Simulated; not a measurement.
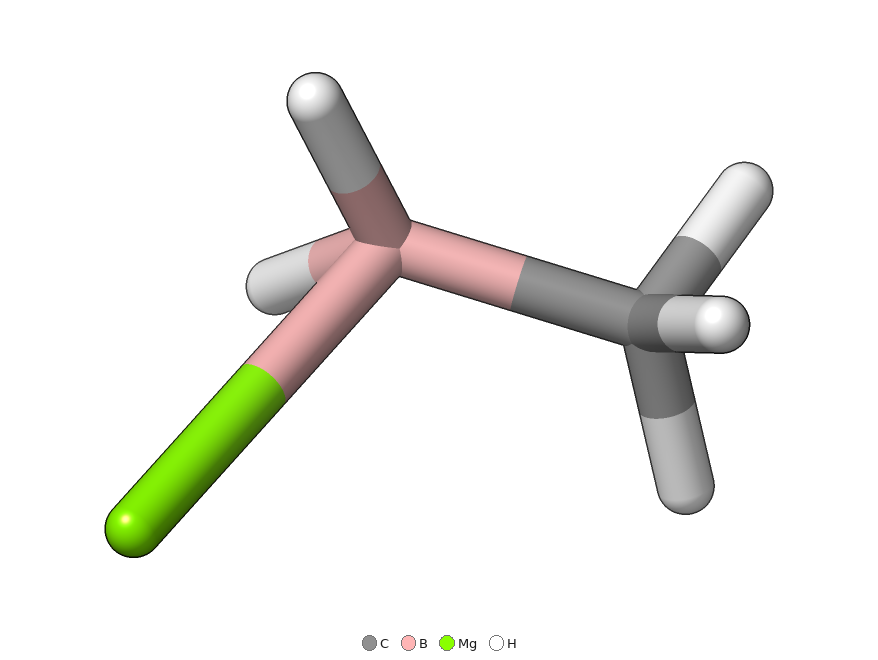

The computed structure is the end point of a PBE0-D4/def2-TZVP optimisation. No frequency run is at hand to confirm it as a minimum. Method: RKS PBE0-D4/def2-TZVP.

**What is the dipole moment?**

1.48 D.

**What is the dispersion correction?**

−12.2 kJ/mol.

The PBE0-D4/def2-TZVP run behind this (8 atoms in its input) needed 12 s of wall time on 2 threads of Arm Neoverse V2. The host was shared with other jobs. The program was a development build.
